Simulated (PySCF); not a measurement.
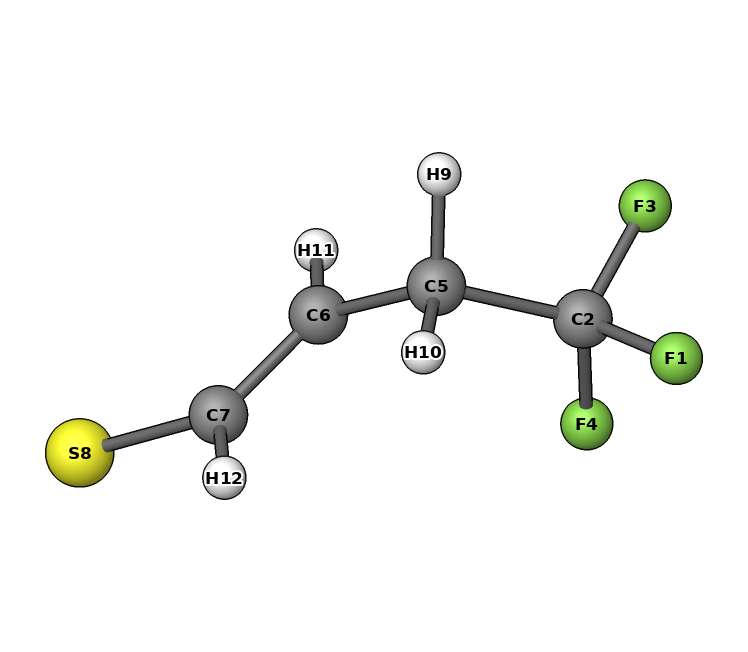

The questions are on isotropic NMR shieldings of the H atoms. Charge −1, singlet. Geometry: an image of a reaction path computed with GFN2-xTB, not a minimum. Properties computed with GIAO PBE0/pcSseg-1 NMR shielding, non-relativistic, gas phase (PySCF 2.14.0).

Give the isotropic NMR shieldings of the H atoms atom by atom.

```tsv
atom	σ (ppm)
H9	28.61
H10	28.92
H11	27.01
H12	23.77
```

Cost: the PBE0/pcSseg-1 NMR shielding run behind this (12 atoms in its input) took 16 s of wall time on one thread of Arm Neoverse V1, with a peak memory of 0.78 GiB. The host was shared, so the time is rough.
